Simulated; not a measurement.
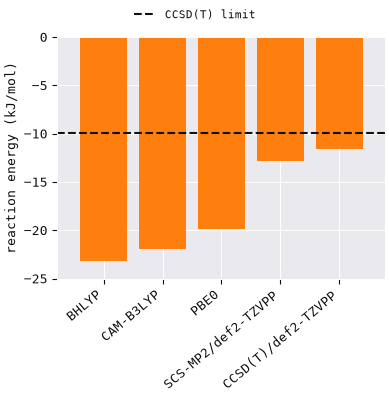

Electronic reaction energy of C₃H₉BO₃ (COB(OC)OC) + HF (F) → C₂H₆BFO₂ (COB(F)OC) + CH₄O (CO) (SMILES in brackets) at several levels (functionals in def2-TZVPP unless a basis is named), isolated molecules at PBE0-D4 triple-zeta geometries, minima by their frequencies, no zero-point or thermal terms. The line is frozen-core CCSD(T) at the basis limit (MP2 extrapolated from triple and quadruple zeta, plus CCSD(T) less MP2 in a smaller set). The distance of SCS-MP2/def2-TZVPP and CCSD(T)/def2-TZVPP to the limit includes basis error.

What range do the values span, the line included?

From −23.2 kJ/mol (BHLYP) to −9.9 kJ/mol (CCSD(T) limit).

Give the values.

```tsv
level	kJ/mol	less CCSD(T) limit
BHLYP	−23.2	−13.3
CAM-B3LYP	−21.9	−12.0
PBE0	−19.9	−10.0
SCS-MP2/def2-TZVPP	−12.8	−2.9
CCSD(T)/def2-TZVPP	−11.6	−1.7
CCSD(T) limit	−9.9	0.0
```

Known limits of this run: one conformer of each flexible molecule.
